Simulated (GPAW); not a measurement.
## CuH₂ClO: calculation of the molecule and its ions (part 1 of 2)

CuH₂ClO, computed with LDA (PW92)/sz(dzp), scalar-relativistic datasets (GPAW 26.7.0).

The geometry comes from this level: PBE0-D4/def2-TZVP.

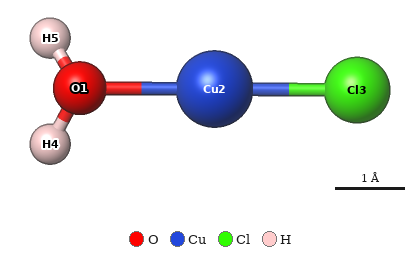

*The input geometry (ball-and-stick view, seen on its broad side; atoms are numbered from 1 in the order of the input). Sticks mark near contacts.*

### Summary

| quantity | value |
| --- | --- |
| outcome | converged |
| ionisation energy | 8.38 eV |
| hardware | 1 thread of Arm Neoverse V1, 24 GiB of memory available, shared host |
| wall time | 10 s |
| peak memory | 0.47 GiB |

On so coarse a grid the energy depends on the position of the molecule, which gives spurious forces.

### The input (calc.py)
```python
from ase.io import read
from gpaw import GPAW

# Atomic positions
molecule = read('run.xyz')
molecule.center(vacuum=4.5)

energies = {}
for name, charge, unpaired in [('neutral', 0, 0), ('oxidised', 1, 1)]:
    molecule.set_initial_magnetic_moments([unpaired / len(molecule)] * len(molecule))
    calc = GPAW(mode='lcao',
                basis='sz(dzp)',
                maxiter=100,
                occupations={'name': 'fermi-dirac', 'width': 0.01, 'fixmagmom': unpaired > 0},
                xc='LDA',
                h=0.25,
                charge=charge,
                symmetry='off',
                txt='-')
    molecule.calc = calc
    energies[name] = molecule.get_potential_energy()
    print(f'{name:10} {energies[name]:12.5f} eV')

ip = energies['oxidised'] - energies['neutral']
print(f'Vertical IP: {ip:.3f} eV')
```

### File run.xyz
```
5

O     -0.651300     0.716900    -0.357000
Cu     0.713600    -0.423800     0.458100
Cl     2.150600    -1.649200     1.309900
H     -1.560200     0.489100    -0.137400
H     -0.602700     0.793300    -1.315100
```

Command:
```bash
python3 -u calc.py | tee calc.out
```

### Output
```
__  _  _
 | _ |_)|_||  |
 |__||  | ||/\| - 26.7.0

units:  Angstrom and eV
cores:  1
OpenMP: False

Versions:
  Python: 3.12.14
  ASE:    3.29.0
  Numpy:  2.5.5
  Scipy:  1.18.1
  Libxc:  7.0.0

        _gpaw.cpython-312-aarch64-linux-gnu.so

Input parameters:
  mode=LCAO(),
  basis={'default': 'sz(dzp)'},
  charge=0.0,
  h=0.25,
  maxiter=100,
  occupations=Occupations(name='fermi-dirac', width=0.01, fixmagmom=False),
  symmetry=Symmetry(point_group=False, time_reversal=False),
  xc=XC(name='LDA')
        .------------------------------.
       /|                              |
      / |                              |
     /  |                              |
    /   |                              |
   /    |                              |
  /     |                              |
 *      |                              |
 |      |                              |
 |      |                              |
 |      |       H O  Cu Cl             |
 |      |          H                   |
 |      |                              |
 |      |                              |
 |      .------------------------------.
 |     /                              /
 |    /                              /
 |   /                              /
 |  /                              /
 | /                              /
 |/                              /
 *------------------------------*

Atoms  # Å, Bohr magnetons
|   | symbol |        x |        y |        z |    initial magnetic moments |
|---|--------|----------|----------|----------|-----------------------------|
| 0 |      O | 5.408900 | 6.866100 | 5.458100 | ( 0.0000,  0.0000,  0.0000) |
| 1 |     Cu | 6.773800 | 5.725400 | 6.273200 | ( 0.0000,  0.0000,  0.0000) |
| 2 |     Cl | 8.210800 | 4.500000 | 7.125000 | ( 0.0000,  0.0000,  0.0000) |
| 3 |      H | 4.500000 | 6.638300 | 5.677700 | ( 0.0000,  0.0000,  0.0000) |
| 4 |      H | 5.457500 | 6.942500 | 4.500000 | ( 0.0000,  0.0000,  0.0000) |

Unit cell  # Å
| periodic |         x |         y |         z |   lengths |    angles |
|----------|-----------|-----------|-----------|-----------|-----------|
|       no | 12.710800 |  0.000000 |  0.000000 | 12.710800 | 90.000000 |
|       no |  0.000000 | 11.442500 |  0.000000 | 11.442500 | 90.000000 |
|       no |  0.000000 |  0.000000 | 11.625000 | 11.625000 | 90.000000 |

Number of symmetries: 1
Symmetry operations  # r_c * U_cc + t_c -> r_c
|   | kind |            matrix            |
|---|------|------------------------------|
| 0 |  E   |  1, 0, 0,  0, 1, 0,  0, 0, 1 |

BZ-sampling:
  Number of BZ points: 1
  Number of IBZ points: 1

  Monkhorst-Pack size: [1, 1, 1]
  Monkhorst-Pack shift: [0, 0, 0]

K-points  # in reciprocal-cell coordinates
|   |                                coordinates |     weight |
|---|--------------------------------------------|------------|
| 0 | (  0.00000000,   0.00000000,   0.00000000) | 1.00000000 |

basis functions: 16
Spin-components: 1 (collinear spins)
Bands:           16
Projectors:      22
Spin-degeneracy: 2
Datatype:        <class 'float'>

  Storage: CPU
  Wave functions: 2_048 bytes (2_048 per core)

Parallelization:
  kpt:    1
  domain: 1
  band:   1

Density:
  Valence electrons: 26.0
  Components: 1
  Grid points: [52 44 48]
  Charge: 0.0  # |e|

Potential:
  Grid points: [52 44 48]

species:
  O:
    name:    Oxygen
    Z:       8.0
    valence: 6
    core:    2
    charge:  0.0  # [|e|]
    file:    O.LDA.gz
    compensation charges:
      type: gauss
      rc: 0.21  # [Å]
      lmax: 2
    cutoffs:
      filter: 1.17  # [Å]
      core: 0.83  # [Å]
    projectors
    | kind |    occ | energy [eV] | rcut [Å] |
    |------|--------|-------------|----------|
    |   2s |  2.000 |     -23.752 |    0.688 |
    |   2p |  4.000 |      -9.195 |    0.598 |
    |    s |        |       3.459 |    0.688 |
    |    p |        |      18.016 |    0.598 |
    |    d |        |       0.000 |    0.619 |

    LCAO basis set for O:
      Name: sz(dzp)
      File: O.dzp.basis.gz
      Number of radial functions: 2
      Number of spherical harmonics: 4
        l=0, rc=4.3438 Bohr: 2s-sz confined orbital
        l=1, rc=5.3906 Bohr: 2p-sz confined orbital
      Number of RI-basis functions 0

  Cu:
    name:    Copper
    Z:       29.0
    valence: 11
    core:    18
    charge:  0.0  # [|e|]
    file:    Cu.LDA.gz
    compensation charges:
      type: gauss
      rc: 0.33  # [Å]
      lmax: 2
    cutoffs:
      filter: 2.06  # [Å]
      core: 2.43  # [Å]
    projectors
    | kind |    occ | energy [eV] | rcut [Å] |
    |------|--------|-------------|----------|
    |   4s |  1.000 |      -4.857 |    1.164 |
    |   4p |  0.000 |      -0.783 |    1.164 |
    |   3d | 10.000 |      -5.324 |    1.058 |
    |    s |        |      22.354 |    1.164 |
    |    p |        |      26.429 |    1.164 |
    |    d |        |      21.887 |    1.058 |

    LCAO basis set for Cu:
      Name: sz(dzp)
      File: Cu.dzp.basis.gz
      Number of radial functions: 2
      Number of spherical harmonics: 6
        l=0, rc=8.9688 Bohr: 4s-sz confined orbital
        l=2, rc=5.1719 Bohr: 3d-sz confined orbital
      Number of RI-basis functions 0

  Cl:
    name:    Chlorine
    Z:       17.0
    valence: 7
    core:    10
    charge:  0.0  # [|e|]
    file:    Cl.LDA.gz
    compensation charges:
      type: gauss
      rc: 0.25  # [Å]
      lmax: 2
    cutoffs:
      filter: 1.40  # [Å]
      core: 1.49  # [Å]
    projectors
    | kind |    occ | energy [eV] | rcut [Å] |
    |------|--------|-------------|----------|
    |   3s |  2.000 |     -20.688 |    0.794 |
    |   3p |  5.000 |      -8.701 |    0.794 |
    |    s |        |       6.523 |    0.794 |
    |    p |        |      18.511 |    0.794 |
    |    d |        |       0.000 |    0.794 |

    LCAO basis set for Cl:
      Name: sz(dzp)
      File: Cl.dzp.basis.gz
      Number of radial functions: 2
      Number of spherical harmonics: 4
        l=0, rc=5.1719 Bohr: 3s-sz confined orbital
        l=1, rc=6.2656 Bohr: 3p-sz confined orbital
      Number of RI-basis functions 0

  H:
    name:    Hydrogen
    Z:       1.0
    valence: 1
    core:    0
    charge:  0.0  # [|e|]
    file:    H.LDA.gz
    compensation charges:
      type: gauss
      rc: 0.15  # [Å]
      lmax: 2
    cutoffs:
      filter: 0.85  # [Å]
      core: 0.53  # [Å]
    projectors
    | kind |    occ | energy [eV] | rcut [Å] |
    |------|--------|-------------|----------|
    |   1s |  1.000 |      -6.353 |    0.476 |
    |    s |        |      20.858 |    0.476 |
    |    p |        |       0.000 |    0.476 |

    LCAO basis set for H:
      Name: sz(dzp)
      File: H.dzp.basis.gz
      Number of radial functions: 1
      Number of spherical harmonics: 1
        l=0, rc=6.4219 Bohr: 1s-sz confined orbital
      Number of RI-basis functions 0

Reference energy: -59522.392666  # eV

eigensolver:
  <gpaw.new.lcao.eigensolver.LCAOEigensolver object at 0xf37d72b8b380>
density mixing:
  MSR1-Mixer
  Pratt-step length: 0.05
  Maximum mixing coefficient: 0.75
  Old densities: 10
  SVD Regularization: 0.005
  Good broyden scale: 1.0
  Trust region scale: 1.0
  Backstep threshold: 4.0
  History deletion threshold: 6.0
  Fourier metric: weight=20.0, sigma=0.015

occupation numbers:
  Fermi-Dirac:
    width: 0.0100  # eV

FastPoissonSolver using
    Stencil: 6*3+1=19 point O(h^6) finite-difference Laplacian
    FFT axes: []
    FST axes: [np.int64(1), np.int64(2), np.int64(0)]

xc functional:
  name: None
interpolation: tri-quintic # 5. degree polynomial

        .------------------------------.
       /|                              |
      / |                              |
     /  |                              |
    /   |                              |
   /    |                              |
  /     |                              |
 *      |                              |
 |      |                              |
 |      |                              |
 |      |       H O  Cu Cl             |
 |      |          H                   |
 |      |                              |
 |      |                              |
 |      .------------------------------.
 |     /                              /
 |    /                              /
 |   /                              /
 |  /                              /
 | /                              /
 |/                              /
 *------------------------------*

Atoms  # Å, Bohr magnetons
|   | symbol |        x |        y |        z |    initial magnetic moments |
|---|--------|----------|----------|----------|-----------------------------|
| 0 |      O | 5.408900 | 6.866100 | 5.458100 | ( 0.0000,  0.0000,  0.0000) |
| 1 |     Cu | 6.773800 | 5.725400 | 6.273200 | ( 0.0000,  0.0000,  0.0000) |
| 2 |     Cl | 8.210800 | 4.500000 | 7.125000 | ( 0.0000,  0.0000,  0.0000) |
| 3 |      H | 4.500000 | 6.638300 | 5.677700 | ( 0.0000,  0.0000,  0.0000) |
| 4 |      H | 5.457500 | 6.942500 | 4.500000 | ( 0.0000,  0.0000,  0.0000) |

Unit cell  # Å
| periodic |         x |         y |         z |   lengths |    angles |
|----------|-----------|-----------|-----------|-----------|-----------|
|       no | 12.710800 |  0.000000 |  0.000000 | 12.710800 | 90.000000 |
|       no |  0.000000 | 11.442500 |  0.000000 | 11.442500 | 90.000000 |
|       no |  0.000000 |  0.000000 | 11.625000 | 11.625000 | 90.000000 |

Number of symmetries: 1
Symmetry operations  # r_c * U_cc + t_c -> r_c
|   | kind |            matrix            |
|---|------|------------------------------|
| 0 |  E   |  1, 0, 0,  0, 1, 0,  0, 0, 1 |

BZ-sampling:
  Number of BZ points: 1
  Number of IBZ points: 1

  Monkhorst-Pack size: [1, 1, 1]
  Monkhorst-Pack shift: [0, 0, 0]

K-points  # in reciprocal-cell coordinates
|   |                                coordinates |     weight |
|---|--------------------------------------------|------------|
| 0 | (  0.00000000,   0.00000000,   0.00000000) | 1.00000000 |

basis functions: 16
Spin-components: 1 (collinear spins)
Bands:           16
Projectors:      22
Spin-degeneracy: 2
Datatype:        <class 'float'>

  Storage: CPU
  Wave functions: 2_048 bytes (2_048 per core)

Parallelization:
  kpt:    1
  domain: 1
  band:   1

Density:
  Valence electrons: 26.0
  Components: 1
  Grid points: [52 44 48]
  Charge: 0.0  # |e|

Potential:
  Grid points: [52 44 48]

species:
  O:
    name:    Oxygen
    Z:       8.0
    valence: 6
    core:    2
    charge:  0.0  # [|e|]
    file:    O.LDA.gz
    compensation charges:
      type: gauss
      rc: 0.21  # [Å]
      lmax: 2
    cutoffs:
      filter: 1.17  # [Å]
      core: 0.83  # [Å]
    projectors
    | kind |    occ | energy [eV] | rcut [Å] |
    |------|--------|-------------|----------|
    |   2s |  2.000 |     -23.752 |    0.688 |
    |   2p |  4.000 |      -9.195 |    0.598 |
    |    s |        |       3.459 |    0.688 |
    |    p |        |      18.016 |    0.598 |
    |    d |        |       0.000 |    0.619 |

    LCAO basis set for O:
      Name: sz(dzp)
      File: O.dzp.basis.gz
      Number of radial functions: 2
      Number of spherical harmonics: 4
        l=0, rc=4.3438 Bohr: 2s-sz confined orbital
        l=1, rc=5.3906 Bohr: 2p-sz confined orbital
      Number of RI-basis functions 0

  Cu:
    name:    Copper
    Z:       29.0
    valence: 11
    core:    18
    charge:  0.0  # [|e|]
    file:    Cu.LDA.gz
    compensation charges:
      type: gauss
      rc: 0.33  # [Å]
      lmax: 2
    cutoffs:
      filter: 2.06  # [Å]
      core: 2.43  # [Å]
    projectors
    | kind |    occ | energy [eV] | rcut [Å] |
    |------|--------|-------------|----------|
    |   4s |  1.000 |      -4.857 |    1.164 |
    |   4p |  0.000 |      -0.783 |    1.164 |
    |   3d | 10.000 |      -5.324 |    1.058 |
    |    s |        |      22.354 |    1.164 |
    |    p |        |      26.429 |    1.164 |
    |    d |        |      21.887 |    1.058 |

    LCAO basis set for Cu:
      Name: sz(dzp)
      File: Cu.dzp.basis.gz
      Number of radial functions: 2
      Number of spherical harmonics: 6
        l=0, rc=8.9688 Bohr: 4s-sz confined orbital
        l=2, rc=5.1719 Bohr: 3d-sz confined orbital
      Number of RI-basis functions 0

  Cl:
    name:    Chlorine
    Z:       17.0
    valence: 7
    core:    10
    charge:  0.0  # [|e|]
    file:    Cl.LDA.gz
    compensation charges:
      type: gauss
      rc: 0.25  # [Å]
      lmax: 2
    cutoffs:
      filter: 1.40  # [Å]
      core: 1.49  # [Å]
    projectors
    | kind |    occ | energy [eV] | rcut [Å] |
    |------|--------|-------------|----------|
    |   3s |  2.000 |     -20.688 |    0.794 |
    |   3p |  5.000 |      -8.701 |    0.794 |
    |    s |        |       6.523 |    0.794 |
    |    p |        |      18.511 |    0.794 |
    |    d |        |       0.000 |    0.794 |

    LCAO basis set for Cl:
      Name: sz(dzp)
      File: Cl.dzp.basis.gz
      Number of radial functions: 2
      Number of spherical harmonics: 4
        l=0, rc=5.1719 Bohr: 3s-sz confined orbital
        l=1, rc=6.2656 Bohr: 3p-sz confined orbital
      Number of RI-basis functions 0

  H:
    name:    Hydrogen
    Z:       1.0
    valence: 1
    core:    0
    charge:  0.0  # [|e|]
    file:    H.LDA.gz
    compensation charges:
      type: gauss
      rc: 0.15  # [Å]
      lmax: 2
    cutoffs:
      filter: 0.85  # [Å]
      core: 0.53  # [Å]
    projectors
    | kind |    occ | energy [eV] | rcut [Å] |
    |------|--------|-------------|----------|
    |   1s |  1.000 |      -6.353 |    0.476 |
    |    s |        |      20.858 |    0.476 |
    |    p |        |       0.000 |    0.476 |

    LCAO basis set for H:
      Name: sz(dzp)
      File: H.dzp.basis.gz
      Number of radial functions: 1
      Number of spherical harmonics: 1
        l=0, rc=6.4219 Bohr: 1s-sz confined orbital
      Number of RI-basis functions 0

Reference energy: -59522.392666  # eV

eigensolver:
  <gpaw.new.lcao.eigensolver.LCAOEigensolver object at 0xf37d6e094f80>
density mixing:
  MSR1-Mixer
  Pratt-step length: 0.05
  Maximum mixing coefficient: 0.75
  Old densities: 10
  SVD Regularization: 0.005
  Good broyden scale: 1.0
  Trust region scale: 1.0
  Backstep threshold: 4.0
  History deletion threshold: 6.0
  Fourier metric: weight=20.0, sigma=0.015

occupation numbers:
  Fermi-Dirac:
    width: 0.0100  # eV

FastPoissonSolver using
    Stencil: 6*3+1=19 point O(h^6) finite-difference Laplacian
    FFT axes: []
    FST axes: [np.int64(1), np.int64(2), np.int64(0)]

xc functional:
  name: None
interpolation: tri-quintic # 5. degree polynomial

Initialization done in: 1.800 s

convergence criteria:
- Maximum [total energy] change in last 3 cyles: 0.0005 eV / valence electron
- Maximum integral of absolute [dens]ity change: 0.0001 electrons / valence electron
- Maximum integral of absolute [eigenst]ate change: 4e-08 eV^2 / valence electron
maximum number of iterations: 100

SCF iterations
|iter     |     time |      energy | eigst |  dens |
|---------|----------|-------------|-------|-------|
|iter:   1| 00:00:02 |  -16.164435 |      c|       |
|iter:   2| 00:00:02 |  -15.820375 |      c| -1.06 |
|iter:   3| 00:00:03 |  -13.803009 |      c| -1.10 |
|iter:   4| 00:00:03 |  -13.688742 |      c| -1.60 |
|iter:   5| 00:00:03 |  -13.681783 |      c| -2.17 |
|iter:   6| 00:00:03 |  -13.681560c|      c| -3.01 |
|iter:   7| 00:00:03 |  -13.681532c|      c| -3.41 |
|iter:   8| 00:00:03 |  -13.681531c|      c| -4.10c|

Converged in 8 steps
SCF loop duration: 1.174 s (0.147 s/step)
Energy contributions relative to reference atoms: (reference = -59522.392666)
```
